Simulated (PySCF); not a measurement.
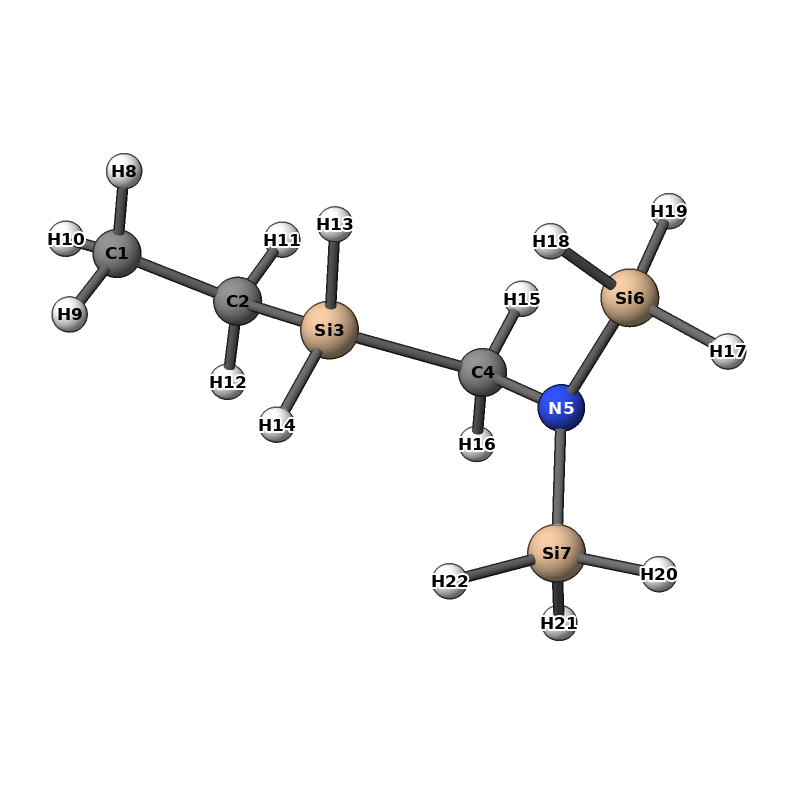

The questions are on isotropic NMR shieldings of the C atoms. The computed structure is the end point of a GFN2-xTB optimisation. No frequency run is at hand to confirm it as a minimum. Method: GIAO PBE0/pcSseg-1 NMR shielding, non-relativistic, gas phase (PySCF 2.14.0).

Give the isotropic NMR shieldings of the C atoms atom by atom.

| atom | σ (ppm) |
| --- | --- |
| C1 | 175.3 |
| C2 | 181.6 |
| C4 | 147.8 |

The geometry is semi-empirical. Around Si such bond lengths and angles can be off by a tenth of an ångström or more and by several degrees, and values that hang on the shape move with them.

The PBE0/pcSseg-1 NMR shielding run behind this (22 atoms in its input) took 42 s of wall time on one thread of Arm Neoverse V1, with a peak memory of 1 GiB. The host was shared with other jobs.
